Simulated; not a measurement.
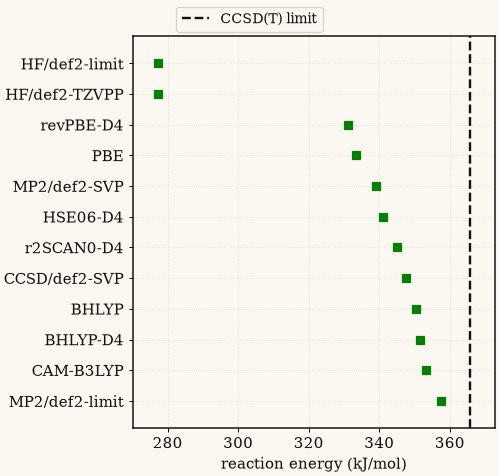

Electronic reaction energy of Ge₂H₅Cl ([Cl][GeH2][GeH3]) → Ge₂H₄Cl ([Cl][GeH][GeH3]) [doublet] + H ([H]) [doublet] (SMILES in brackets) at several levels (functionals in def2-TZVPP unless a basis is named), isolated molecules at PBE0-D4 triple-zeta geometries, minima by their frequencies, no zero-point or thermal terms. The line is frozen-core CCSD(T) at the basis limit (MP2 extrapolated from triple and quadruple zeta, plus CCSD(T) less MP2 in a smaller set). No dispersion term is added to PBE, BHLYP and CAM-B3LYP. The distance of MP2/def2-SVP and CCSD/def2-SVP to the limit includes basis error. The limit lies 6.6 kJ/mol from CCSD(T)/def2-TZVPP, so the line itself is uncertain by a part of that.

> What range do the values span, the line included?

From 277.1 kJ/mol (HF/def2-limit) to 365.8 kJ/mol (CCSD(T) limit).

> Give the values.

```
         level  kJ/mol  less CCSD(T) limit
 HF/def2-limit   277.1               −88.7
 HF/def2-TZVPP   277.3               −88.6
     revPBE-D4   331.1               −34.7
           PBE   333.5               −32.4
  MP2/def2-SVP   339.1               −26.8
      HSE06-D4   341.0               −24.8
    r2SCAN0-D4   345.0               −20.9
 CCSD/def2-SVP   347.6               −18.2
         BHLYP   350.4               −15.4
      BHLYP-D4   351.5               −14.3
     CAM-B3LYP   353.4               −12.5
MP2/def2-limit   357.5                −8.3
 CCSD(T) limit   365.8                 0.0
```

Note: no scalar relativity up to krypton; outer-core shells are correlated without core-valence functions, which makes the correlated values less sure.
